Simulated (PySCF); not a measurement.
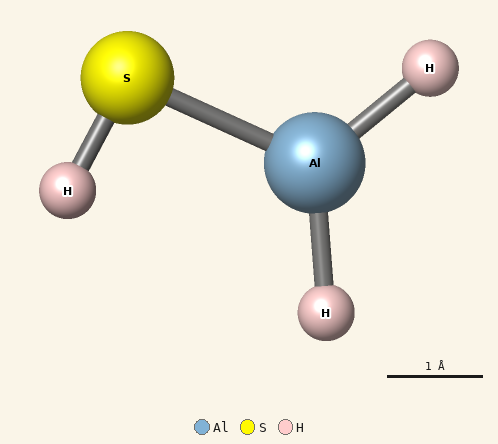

Figure 1. The structure (ball-and-stick view, seen on its broad side). Sticks mark near contacts. Bond lengths as drawn: Al–H 1.58 Å, Al–S 2.18 Å and H–S 1.34 Å.

AlH3S: single-point calculation

The run: single-point calculation of AlH3S, SMILES [AlH2][SH]. Method and program: HCTH407/Roos-DZ, RKS (PySCF 2.14.0).

The geometry comes from this level: PBE0-D4/def2-TZVP.

## The program's output
```
converged SCF energy = -642.559396295417
E = -642.5593962954 Eh
```

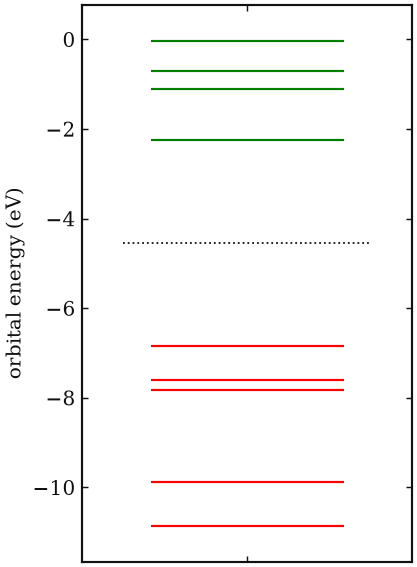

Figure 2. Orbital energies near the frontier; the dotted line parts filled from empty levels, and levels within 0.02 eV of each other stand side by side. Highest filled −6.84 eV, lowest empty −2.25 eV, 4.59 eV apart.

The run was set up as follows.

## Input file (job.py)
```python
from pyscf import gto, dft

mol = gto.Mole()
mol.atom = [
    ('Al', (-0.616100, -0.064200, -0.181700)),
    ('S', (1.129100, -0.343100, 1.096600)),
    ('H', (-1.981700, -0.650100, 0.351100)),
    ('H', (-0.441100, 0.696000, -1.556400)),
    ('H', (1.959700, 0.287800, 0.249000)),
]
mol.charge = 0
mol.verbose = 3
mol.basis = 'roos-dz'
mol.max_memory = 1860
mol.spin = 0
mol.build()

mf = dft.RKS(mol)
mf.xc = 'hcth407'
mf = mf.density_fit(auxbasis='cc-pvdz-jkfit')
mf.kernel()

e_final = mf.e_tot
print('E = %.10f Eh' % e_final)
```

Launched with:
```bash
OMP_NUM_THREADS=1 python job.py
```

## Results in brief

```csv
quantity,value
outcome,converged
total energy,−642.559396 hartree
basis functions,81
HOMO,−6.84 eV
LUMO,−2.25 eV
dipole moment,0.91 D
hardware,"1 thread of Arm Neoverse V2, 24 GiB of memory available, shared host"
wall time,5.4 s
peak memory,0.32 GiB
```
